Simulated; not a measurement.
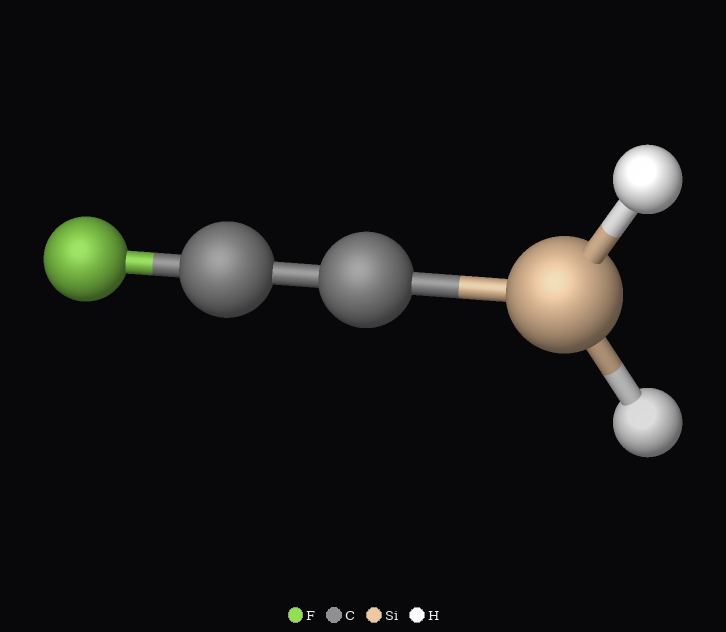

State: charge +1, singlet. The computed structure is the end point of a PBE0-D4/def2-TZVP optimisation. No frequency run is at hand to confirm it as a minimum. Level of theory: RKS PBE0-D4/def2-TZVPP.

Computed properties:

The species is C₂H₂FSi⁺.
- HOMO energy (Kohn–Sham orbital): −14.30 eV
- LUMO energy (Kohn–Sham orbital): −9.22 eV
- HOMO–LUMO gap: 5.08 eV

Time and hardware: the PBE0-D4/def2-TZVPP run behind this (6 atoms in its input) took 1.7 s (wall time) on 2 threads of Arm Neoverse V1. The host was shared, and the program was a development build.
